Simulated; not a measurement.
## The 2H-MoOSe monolayer between two gates

Aim: charge, voltage and capacitance of the 2H-MoOSe monolayer in a field-effect set-up.

Main program and level: unnamed code; plane-wave DFT, PBE-D3(BJ), built-in PAW.

## 1. The structure

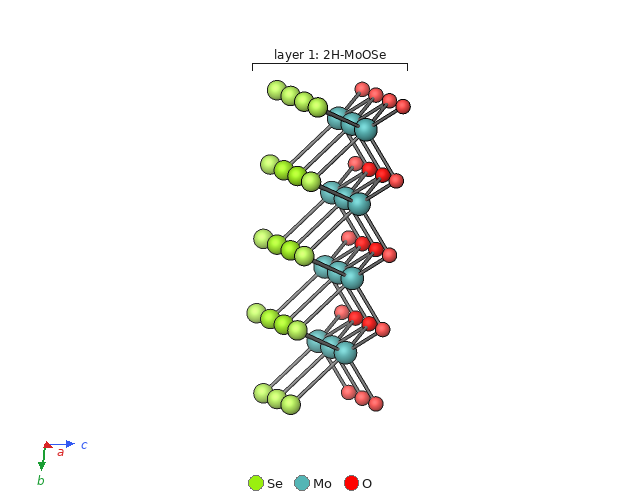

The cell as given, from the side, with the c axis across the page (selenium green, molybdenum teal, oxygen red). 2×3×1 cells are drawn. Some periodic images of atoms are drawn too.

The cell holds 3 atoms: 1 Se, 1 Mo and 1 O. Its edges and angles: a = 3.074 Å, b = 3.074 Å, c = 36.966 Å, α = 90.0°, β = 90.0°, γ = 120.0°. Vacuum lies along c.

## 2. Relaxation

The starting cell is a guess, so the in-plane lattice and the atoms are relaxed first, with the slab cut off from its images along the normal.

input.yaml

```yaml
crystal:
  lattice:
    - [3.073852, 0.0, 0.0]
    - [-1.536926, 2.6620339195, 0.0]
    - [0.0, 0.0, 36.9660770072]
  atoms:
    - { symbol: Se, position: [0.3333333333, 0.6666666667, 0.4598810958] }
    - { symbol: Mo, position: [0.0, 0.0, 0.511504846] }
    - { symbol: O, position: [0.3333333333, 0.6666666667, 0.5401189042] }
  periodic: [true, true, false]
kpoints:
  mp_grid: { grid: [12, 12, 1] }
hamiltonian:
  xc: pbe
  dispersion: d3bj
scf:
  occupations: { method: fermi_dirac, width: 0.05 }
  convergence: { dr2_threshold: 1.0e-09 }
relax:
  f_tol: 0.004
  max_steps: 90
  cell: {}
output:
  write_potential: true
  write_density: true
  volumetric_format: npy
```

On the command line:

```
$ dft run input.yaml --threads 4 --pin off --max-ram 6144MiB --backend cpu --events-out ev --progress --plain --runs-dir out
```

Numbers of over 12 decimals in the logs are rounded to 6 here.

Output:

```text
Warning: relax.cell: scf.convergence.dr2_threshold = 1e-9 eV is looser than the 1.7844486774e-10 eV advised for a relaxation that steers and ends on the stress (1e-10 eV for each atom of the cell: 3, times the square of relax.cell.stress_2d_tol = 0.05 N/m over 13.0 Å (the atoms' height at the walk's start and 5 Å past either face), 3.856e-2 GPa, over a crystal's default 0.05). What an SCF threshold leaves in a stress goes as its square root, and in the free energy as the threshold itself, and one threshold admits the most on a small cell: [figures from the program's tests cut] Set scf.convergence.dr2_threshold to 1.7844486774e-10 eV or tighter. [rest of the remark cut]
Engine: dft, aarch64-unknown-linux-gnu
Pseudopotentials: kind: paw
Pseudopotential: Se, paw, valence charge 16, recommended cutoff 420 eV (normal), Se.paw
Pseudopotential: Mo, paw, valence charge 14, recommended cutoff 420 eV (normal), Mo.paw
Pseudopotential: O, paw, valence charge 6, recommended cutoff 420 eV (normal), O.paw
Functional definition: PBE
  parameter kappa = 0.804
  parameter beta = 0.066725
  exchange = pbe_x(kappa = kappa, mu = beta*pi^2/3)
  correlation = pbe_c(beta = beta)
Crystal: 3 atoms, lattice volume = 302.482 Å³
Basis set: ecut = 420 eV, 5895 PW (Γ), exchange–correlation on 48×48×500 points (8 copies of the dense FFT grid, shifted against one another)
Bands: 22, of which v1, the nominal top of the filled ones, is band 18 counted from 1 (17 counted from 0)
Symmetry: 6 space group operations
Space group: P3m1 (ITA 156), of the structure as read, at distance tolerance 6.7e-5 Å
k-points: 19 of 144 (time reversal used)
Non-local potential: Se, projectors of the file, l = 0: 2, l = 1: 2, l = 2: 3, l = 3: 1
Non-local potential: Mo, projectors of the file, l = 0: 3, l = 1: 2, l = 2: 2, l = 3: 1
Non-local potential: O, projectors of the file, l = 0: 2, l = 1: 2, l = 2: 1
PAW form: soft (Blöchl's): semilocal exchange-correlation on the pseudo side does not see the compensation charge
PAW one-centre angular grid: Se, 590 points (default); XC on 64 Gauss nodes
PAW one-centre angular grid: Mo, 590 points (default); XC on 64 Gauss nodes
PAW one-centre angular grid: O, 110 points (default); XC on 64 Gauss nodes
Initial density: superposition of atomic densities (neutral atoms: chi_scale 0, normalization atom), corrected by the library's trained network
Initial wavefunctions: pseudopotential atomic-orbital guess
Functional: x = pbe(κ = 0.804, μ = 0.219515), c = pbe(β = 0.066725)
SCF iter   1: F=—  HF=-10994.016506 eV  |F-HF|=—  |Δ(HF+E_count)|=         —  Δρ=4.42e-3  dr2=6.28e-2  ethr=1.77e-3  ⟨swp⟩=13.8  Hψ=3283  notcnv=0
preconditioner: auto → Resta (q_TF=auto, 1.913 Å⁻¹)  ε∞=2.0  [insulator: Δε(μ)=0.528 eV  Ē_g=8.855 eV  σ=0.050 eV  W_gap=0.99  n_scr=22 (ndim 8)  ℏωp=9.1 eV  f_vac=0.825  D(μ)=0.01/eV (n_scr^D=0)  ε∞_Penn≈2.0  vacuum switching on, ρ_ref=5.7e-3 e/Å³]
SCF iter   2: F=—  HF=-10994.027061 eV  |F-HF|=—  |Δ(HF+E_count)|=   1.06e-2  Δρ=3.41e-3  dr2=2.31e-1  ethr=1.75e-4  ⟨swp⟩=4.3  Hψ=1186  notcnv=0
SCF iter   3: F=—  HF=-10994.017698 eV  |F-HF|=—  |Δ(HF+E_count)|=   9.36e-3  Δρ=2.58e-3  dr2=9.73e-2  ethr=1.75e-4  ⟨swp⟩=3.3  Hψ=718  notcnv=0
SCF iter   4: F=—  HF=-10994.013029 eV  |F-HF|=—  |Δ(HF+E_count)|=   4.67e-3  Δρ=1.45e-3  dr2=1.52e-2  ethr=1.75e-4  ⟨swp⟩=2.0  Hψ=662  notcnv=0
SCF iter   5: F=—  HF=-10994.011965 eV  |F-HF|=—  |Δ(HF+E_count)|=   1.06e-3  Δρ=4.79e-4  dr2=9.66e-4  ethr=4.22e-5  ⟨swp⟩=2.1  Hψ=607  notcnv=0
SCF iter   6: F=—  HF=-10994.012113 eV  |F-HF|=—  |Δ(HF+E_count)|=   1.48e-4  Δρ=1.37e-4  dr2=3.92e-5  ethr=2.68e-6  ⟨swp⟩=3.1  Hψ=784  notcnv=0
SCF iter   7: F=—  HF=-10994.012095 eV  |F-HF|=—  |Δ(HF+E_count)|=   1.83e-5  Δρ=2.75e-5  dr2=1.86e-6  ethr=1.09e-7  ⟨swp⟩=3.8  Hψ=971  notcnv=0
SCF iter   8: F=—  HF=-10994.012063 eV  |F-HF|=—  |Δ(HF+E_count)|=   3.21e-5  Δρ=8.42e-6  dr2=1.67e-7  ethr=5.18e-9  ⟨swp⟩=3.2  Hψ=782  notcnv=0
SCF iter   9: F=—  HF=-10994.012063 eV  |F-HF|=—  |Δ(HF+E_count)|=   2.34e-7  Δρ=1.68e-6  dr2=7.52e-9  ethr=4.65e-10  ⟨swp⟩=3.5  Hψ=857  notcnv=0
SCF iter  10: F=—  HF=-10994.012063 eV  |F-HF|=—  |Δ(HF+E_count)|=   5.19e-8  Δρ=6.19e-7  dr2=1.11e-9  ethr=2.09e-11  ⟨swp⟩=3.5  Hψ=918  notcnv=0
SCF iter  11: F=-10994.012063 eV  HF=-10994.012063 eV  |F-HF|=7.64e-11  |Δ(HF+E_count)|=   3.28e-9  Δρ=1.50e-7  dr2=5.46e-11  ethr=2.78e-12  ⟨swp⟩=12.2  Hψ=3158  notcnv=0
SCF 1 converged in 11 iterations: F = -10994.012063 eV  dr2 = 5.46e-11
  greatest PAW one-centre occupation: 1.000 electrons in one spin orbital (limit 2), on the Se atom at site 0 (counted from 0), in its partial waves of l = 2
relax step   1: F+E_penalty+E_count = -10994.01206308 eV  Δ(F+E_penalty+E_count) = +0.000e0 eV  max|allowed force component| = 2.334e0 eV/Å  Δτ_max = 0.0000 Å  P = -2.853 N/m  Ω = 302.482 Å³  fix = [c, alpha, beta]  reactions: c +0.000 N/m  (11 SCF iters, accepted)
Crystal: 3 atoms, lattice volume = 295.942 Å³
Basis set: ecut = 420 eV, 5751 PW (Γ), exchange–correlation on 48×48×500 points (8 copies of the dense FFT grid, shifted against one another)
Initial density: handed on by an earlier stage of this run
Initial wavefunctions: those handed on with the density
iter 1 solved again at ethr=2.30e-4 eV; its pass at ethr=3.10e-3 eV (dr2=8.27e-2 eV) is discarded
SCF iter   1: F=—  HF=-10993.998934 eV  |F-HF|=—  |Δ(HF+E_count)|=         —  Δρ=5.97e-3  dr2=8.13e-2  ethr=2.30e-4  ⟨swp⟩=2.7  Hψ=3833  notcnv=0
preconditioner: auto → Resta (q_TF=auto, 1.920 Å⁻¹)  ε∞=2.0  [insulator: Δε(μ)=0.860 eV  Ē_g=9.377 eV  σ=0.050 eV  W_gap=1.00  n_scr=22 (ndim 8)  ℏωp=9.2 eV  f_vac=0.832  D(μ)=0.00/eV (n_scr^D=0)  ε∞_Penn≈2.0  vacuum switching on, ρ_ref=6.4e-3 e/Å³]
SCF iter   2: F=—  HF=-10994.002333 eV  |F-HF|=—  |Δ(HF+E_count)|=   3.40e-3  Δρ=3.84e-3  dr2=1.15e-1  ethr=2.26e-4  ⟨swp⟩=3.8  Hψ=790  notcnv=0
SCF iter   3: F=—  HF=-10993.998804 eV  |F-HF|=—  |Δ(HF+E_count)|=   3.53e-3  Δρ=2.71e-3  dr2=7.21e-2  ethr=2.26e-4  ⟨swp⟩=3.9  Hψ=844  notcnv=0
SCF iter   4: F=—  HF=-10993.993679 eV  |F-HF|=—  |Δ(HF+E_count)|=   5.12e-3  Δρ=1.13e-3  dr2=7.46e-3  ethr=2.00e-4  ⟨swp⟩=2.4  Hψ=613  notcnv=0
SCF iter   5: F=—  HF=-10993.993393 eV  |F-HF|=—  |Δ(HF+E_count)|=   2.86e-4  Δρ=3.36e-4  dr2=1.59e-4  ethr=2.07e-5  ⟨swp⟩=2.9  Hψ=688  notcnv=0
SCF iter   6: F=—  HF=-10993.993442 eV  |F-HF|=—  |Δ(HF+E_count)|=   4.86e-5  Δρ=8.72e-5  dr2=1.71e-5  ethr=4.42e-7  ⟨swp⟩=3.4  Hψ=924  notcnv=0
SCF iter   7: F=—  HF=-10993.993443 eV  |F-HF|=—  |Δ(HF+E_count)|=   1.64e-6  Δρ=3.95e-5  dr2=2.74e-6  ethr=4.76e-8  ⟨swp⟩=3.4  Hψ=934  notcnv=0
[...]
SCF iter   2: F=—  HF=-10994.170082 eV  |F-HF|=—  |Δ(HF+E_count)|=   4.11e-3  Δρ=2.56e-3  dr2=3.20e-2  ethr=1.08e-4  ⟨swp⟩=3.4  Hψ=831  notcnv=0
SCF iter   3: F=—  HF=-10994.173213 eV  |F-HF|=—  |Δ(HF+E_count)|=   3.13e-3  Δρ=2.22e-3  dr2=7.26e-2  ethr=8.89e-5  ⟨swp⟩=3.4  Hψ=799  notcnv=0
SCF iter   4: F=—  HF=-10994.167691 eV  |F-HF|=—  |Δ(HF+E_count)|=   5.52e-3  Δρ=8.75e-4  dr2=3.77e-3  ethr=8.89e-5  ⟨swp⟩=2.6  Hψ=679  notcnv=0
SCF iter   5: F=—  HF=-10994.167476 eV  |F-HF|=—  |Δ(HF+E_count)|=   2.15e-4  Δρ=3.35e-4  dr2=1.71e-4  ethr=1.05e-5  ⟨swp⟩=2.7  Hψ=723  notcnv=0
SCF iter   6: F=—  HF=-10994.167491 eV  |F-HF|=—  |Δ(HF+E_count)|=   1.42e-5  Δρ=7.00e-5  dr2=9.78e-6  ethr=4.75e-7  ⟨swp⟩=3.2  Hψ=920  notcnv=0
SCF iter   7: F=—  HF=-10994.167459 eV  |F-HF|=—  |Δ(HF+E_count)|=   3.17e-5  Δρ=3.03e-5  dr2=1.89e-6  ethr=2.72e-8  ⟨swp⟩=3.7  Hψ=938  notcnv=0
SCF iter   8: F=—  HF=-10994.167428 eV  |F-HF|=—  |Δ(HF+E_count)|=   3.12e-5  Δρ=5.89e-6  dr2=1.28e-7  ethr=5.24e-9  ⟨swp⟩=3.2  Hψ=896  notcnv=0
SCF iter   9: F=—  HF=-10994.167428 eV  |F-HF|=—  |Δ(HF+E_count)|=   1.11e-7  Δρ=1.85e-6  dr2=1.13e-8  ethr=3.56e-10  ⟨swp⟩=3.5  Hψ=942  notcnv=0
SCF iter  10: F=—  HF=-10994.167428 eV  |F-HF|=—  |Δ(HF+E_count)|=   2.43e-8  Δρ=5.61e-7  dr2=1.31e-9  ethr=3.14e-11  ⟨swp⟩=3.5  Hψ=967  notcnv=0
SCF iter  11: F=-10994.167428 eV  HF=-10994.167428 eV  |F-HF|=1.53e-10  |Δ(HF+E_count)|=   7.28e-9  Δρ=1.12e-7  dr2=3.47e-11  ethr=2.78e-12  ⟨swp⟩=13.0  Hψ=3305  notcnv=0
SCF 3 converged in 11 iterations: F = -10994.167428 eV  dr2 = 3.47e-11
relax step   3: F+E_penalty+E_count = -10994.16742780 eV  Δ(F+E_penalty+E_count) = -1.554e-1 eV  max|allowed force component| = 5.478e-1 eV/Å  Δτ_max = 0.0571 Å  P = -0.118 N/m  Ω = 295.120 Å³  energy of the carried Pulay correction = +1.941e-3 eV  fix = [c, alpha, beta]  reactions: c -0.000 N/m  (11 SCF iters, accepted)
[...]
relax step   4: F+E_penalty+E_count = -10994.17831919 eV  Δ(F+E_penalty+E_count) = -1.089e-2 eV  max|allowed force component| = 8.667e-2 eV/Å  Δτ_max = 0.0300 Å  P = +0.208 N/m  Ω = 296.798 Å³  energy of the carried Pulay correction = +1.495e-3 eV  fix = [c, alpha, beta]  reactions: c +0.000 N/m  (9 SCF iters, accepted)
[...]
relax step   5: F+E_penalty+E_count = -10994.17841690 eV  Δ(F+E_penalty+E_count) = -9.771e-5 eV  max|allowed force component| = 2.027e-2 eV/Å  Δτ_max = 0.0017 Å  P = -0.025 N/m  Ω = 297.234 Å³  energy of the carried Pulay correction = +1.379e-3 eV  fix = [c, alpha, beta]  reactions: c -0.000 N/m  (7 SCF iters, accepted)
[...]
relax step   6: F+E_penalty+E_count = -10994.17848171 eV  Δ(F+E_penalty+E_count) = -6.481e-5 eV  max|allowed force component| = 3.056e-3 eV/Å  Δτ_max = 0.0012 Å  P = +0.008 N/m  Ω = 297.059 Å³  energy of the carried Pulay correction = +1.425e-3 eV  fix = [c, alpha, beta]  reactions: c +0.000 N/m  (7 SCF iters, accepted)
Initial wavefunctions: pseudopotential atomic-orbital guess (no wavefunctions were taken with the density)
iter 1 solved again at ethr=9.62e-8 eV; its pass at ethr=3.10e-3 eV (dr2=3.46e-5 eV) is discarded
SCF iter   1: F=—  HF=-10994.177222 eV  |F-HF|=—  |Δ(HF+E_count)|=         —  Δρ=4.03e-5  dr2=7.64e-7  ethr=9.62e-8  ⟨swp⟩=7.1  Hψ=5560  notcnv=0
SCF iter   2: F=—  HF=-10994.177177 eV  |F-HF|=—  |Δ(HF+E_count)|=   4.46e-5  Δρ=2.12e-5  dr2=8.79e-7  ethr=2.12e-9  ⟨swp⟩=3.7  Hψ=925  notcnv=0
SCF iter   3: F=—  HF=-10994.177177 eV  |F-HF|=—  |Δ(HF+E_count)|=   2.03e-7  Δρ=1.60e-5  dr2=1.19e-6  ethr=2.12e-9  ⟨swp⟩=2.7  Hψ=650  notcnv=0
SCF iter   4: F=—  HF=-10994.177177 eV  |F-HF|=—  |Δ(HF+E_count)|=   7.51e-9  Δρ=5.35e-6  dr2=2.88e-7  ethr=2.12e-9  ⟨swp⟩=2.8  Hψ=593  notcnv=0
SCF iter   5: F=—  HF=-10994.177177 eV  |F-HF|=—  |Δ(HF+E_count)|=   1.51e-8  Δρ=1.89e-6  dr2=3.15e-9  ethr=7.99e-10  ⟨swp⟩=2.2  Hψ=544  notcnv=0
SCF iter   6: F=-10994.177177 eV  HF=-10994.177177 eV  |F-HF|=3.06e-10  |Δ(HF+E_count)|=   3.72e-9  Δρ=7.23e-7  dr2=8.09e-10  ethr=2.78e-12  ⟨swp⟩=17.8  Hψ=4014  notcnv=0
SCF 7 converged in 6 iterations: F = -10994.177177 eV  dr2 = 8.09e-10
relax step   7: F+E_penalty+E_count = -10994.17717736 eV  Δ(F+E_penalty+E_count) = +1.304e-3 eV  max|allowed force component| = 3.261e-3 eV/Å  Δτ_max = 0.0000 Å  P = -0.022 N/m  Ω = 297.059 Å³  fix = [c, alpha, beta]  reactions: c -0.000 N/m  stress off target by 2.19e-2 N/m on what of the cell is left free  SCF on the basis re-selected at this cell (its energy is not comparable with the rows above)  (6 SCF iters)
basis re-selected at this cell: Δ(F+E_penalty+E_count) = +1.304e-3 eV, ΔP = -0.030 N/m vs the last step (what re-selecting the basis moved, of the pressure what is left beyond the Pulay correction that the steps carried, after the strain that the cell walked since its last selection, with what the two solves' SCF thresholds leave and, on support functions, any second-order correction that the steps lacked; it is no m [...]
WARN: The output density's exchange-correlation potential varies sharply where the density is thin. Do not read a vacuum level from v_tot or v_xc, or from such a field of the output density. On a cell that repeats whose density bears no net charge and no dipole along the vacuum's axis use v_es (v_loc + v_h of the components); under efield.dipole_correction with no amplitude use v_es + v_field, which holds any externa [...]
SCF converged after 6 iterations
Free energy (F): -10994.177177 eV
Harris-Foulkes:  -10994.177177 eV  (|F-HF|=3.06e-10)
Internal energy: -10994.177173 eV  (E = F + TS)
E sigma→0 (E₀):  -10994.177175 eV
Entropy (-TS):   -0.000005 eV (-0.002 meV/atom)
Fermi energy:    -4.875001 eV
--- Per-component energies (eV) ---
  E_band       = -1135.091068
  E_kinetic    = 734.363917
  E_local      = -117899.125782  (includes V_loc(G=0)·N_el)
  E_nonlocal   = -405.825997
  E_hartree    = 58408.309975
  E_xc         = -361.918865
  E_vxc        = -421.926403  (∫ρ·V_xc dr)
  E_paw        = -5269.546053  (= ΣΔE_a)
  E_vpaw       = 40.801903  (= ΣTr[D̂ρ^β])
  E_aug_tail   = 0.001838  (compensation charges beyond the density's cutoff)
  E_ewald      = 53800.328923
  E_disp       = -0.765130  (pairwise vdW)
  E_smearing   = -0.000005  (= −TS)
  E_closure    = 0.000000  (closes the sum)
  Σ components = -10994.177177   (vs F -10994.177177, Δ=0.00e0)
--- Forces (eV/Å), atoms counted from 1 ---
  atom   1  Se     0.00000000     0.00000000    -0.00136377
  atom   2  Mo    -0.00000000     0.00000000     0.00325927
  atom   3  O      0.00000000     0.00000000    -0.00190109
  max |Σ_I F_I| component: 5.58e-6 eV/Å
--- 2D stress c σ (N/m, compression-positive) ---
       -0.021872      -0.000000      -0.000000
       -0.000000      -0.021872      -0.000000
       -0.000000      -0.000000      -0.000000
  P = ½ c Tr σ = -0.0219 N/m
--- Band table (eV; the first three rows and the last of 19) ---
  k-point 0: bands = [... 14 lower, -9.0572, -6.9630, -6.9630, -5.3057, -3.2345, -3.2345, -2.3136, -2.3136]
  k-point 1: bands = [... 14 lower, -8.9710, -7.2214, -7.0571, -5.4158, -3.2940, -3.1751, -2.7922, -2.3382]
  k-point 2: bands = [... 14 lower, -8.9000, -7.8796, -7.2317, -5.8090, -3.7193, -3.2020, -2.9986, -2.2245]
  k-point 18: bands = [... 14 lower, -10.0872, -9.2948, -8.3332, -6.4293, -4.4157, -3.0282, -2.2290, -1.7228]
  the weakly bound empty levels are not read free of the cell's end (no_gap_told)
--- Relaxed structure (6 steps of the walk, 5 accepted, 1 SCFs on fresh bases) ---
  F+E_penalty+E_count = -10994.17717736 eV   max|allowed force component| = 3.261e-3 eV/Å   (the final SCF, on the basis selected at the relaxed cell)
  cell:  # Å, volume = 297.0593 Å³
    - [3.046173, 0, 0]
    - [-1.523087, 2.638063, 0]
    - [0, 0, 36.9660770072]
  atoms:
    - { symbol: Se, position: [0.333333, 0.666667, 0.461802] }
    - { symbol: Mo, position: [0, -3.7007434155248937e-17, 0.509750] }
    - { symbol: O, position: [0.333333, 0.666667, 0.539953] }
```

Run time: 25 s. Hardware: 4 threads of Arm Neoverse V2, shared host; peak memory 0.6 GiB; 96 s of CPU time.

Relaxation path:

```csv
step,energy less that of the first step (eV),largest force component (eV/Å),volume (Å³)
1,0.0000,2.3338,302.48
2,0.0187,2.8488,295.94
3,-0.1554,0.5478,295.12
4,-0.1663,0.0867,296.80
5,-0.1664,0.0203,297.23
6,-0.1664,0.0031,297.06
7*,-0.1651,0.0033,297.06
```

Relaxation steps marked * repeat the geometry before them on a plane-wave basis chosen anew for their cell, so energy and pressure can jump there. Relaxation step 2 was tried and not accepted.

The run keeps the 6 symmetry operations that it works with, so distortions that break them were not tested.

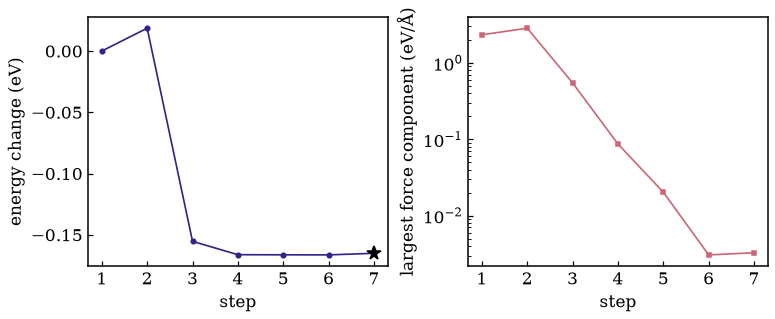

Energy and largest force along the relaxation. Stars mark steps on a basis chosen anew.

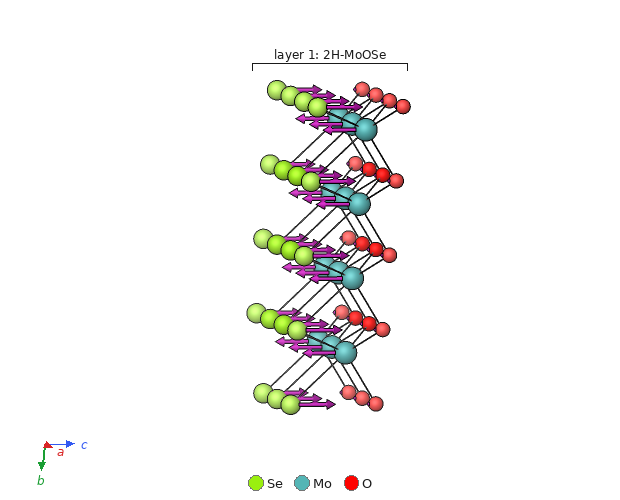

Displacements in the relaxation, exaggerated, measured against the changing cell; the longest in the cell stands for 0.07 Å. 2×3×1 cells are drawn. Some periodic images of atoms are drawn too.

```csv
cell as run,before,after,change
a (Å),3.074,3.046,-0.9 %
b (Å),3.074,3.046,-0.9 %
```

The atoms that moved most (Å, along periodic axes as changes of fractional coordinates times the final cell, across vacuum about the mean position):

```csv
atom,dx,dy,dz,length
Se1,0.000,0.000,0.071,0.071
Mo2,0.000,0.000,-0.065,0.065
O3,0.000,0.000,-0.006,0.006
```

The relaxed structure:

```xyz
3
Lattice="3.0462 0.0000 0.0000 -1.5231 2.6381 0.0000 0.0000 0.0000 36.9661" Properties=species:S:1:pos:R:3
Se    0.0000    1.7587   17.0710
Mo    0.0000    0.0000   18.8434
O     0.0000    1.7587   19.9599
```

The lattice constant a goes from 3.074 to 3.046 Å.

(Continued in part 2 of 4.)

[Logs are printed without paths, hosts, clocks, repeated set-up lines and the standing remarks that a program may print on its own settings, such as how far it seeks lower states.]

[Hosts, paths, dates, database ids (printed as entryN), source tags and the programs' standing remarks are cut or masked in the printed files.]

[Maps of the electrostatic potential energy from the program leave out the sawtooth potential of an applied field or a dipole correction, so their vacuum need not be flat; planar profiles and work functions include it.]
